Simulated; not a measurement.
# Amorphous HfO₂–Al₂O₃ solids by composition

Five cells of 76 to 110 atoms were melted with the pair potential of Pedone and co-workers (2006) and cooled at 50 K/ps, then relaxed with PBE, cells included. Hf took the place of Zr after the quench. Neighbours are counted within 2.9 Å of Hf and 2.4 Å of Al in all cells; bars show the error that counting so few atoms brings.

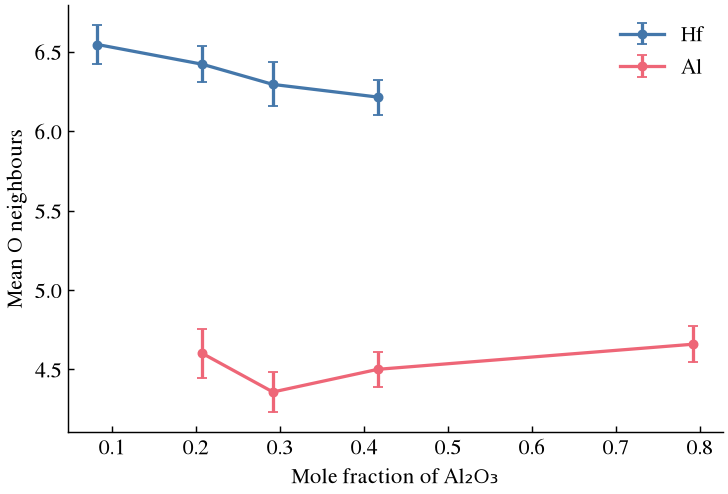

The mean number of O neighbours of a Hf atom stays between 6.21 and 6.55. The mean number of O neighbours of an Al atom stays between 4.36 and 4.66, with no trend beyond the scatter of cells this small. Cells with fewer than six Hf atoms have no point for Hf. Cells with fewer than six Al atoms have no point for Al.

Unless a measurement is named, the values are calculated.

Run times and hardware (cell relaxation, PBE, k-mesh 1×1×1, cutoff 420 eV), on shared hosts:

| formula | atoms | hardware | wall time |
| --- | --- | --- | --- |
| Hf11Al2O25 | 76 | 4 threads of Intel Xeon 6975P-C (Granite Rapids) | 4 min |
| Hf19Al10O53 | 82 | 4 threads of Arm Neoverse N1 | 6.1 min |
| Hf17Al14O55 | 86 | 4 threads of Arm Neoverse V1 | 3.4 min |
| Hf7Al10O29 | 92 | 4 threads of Arm Neoverse V2 | 2.4 min |
| Hf5Al38O67 | 110 | 4 threads of Intel Xeon Platinum 8375C at 2.90GHz (Ice Lake) | 99 s |
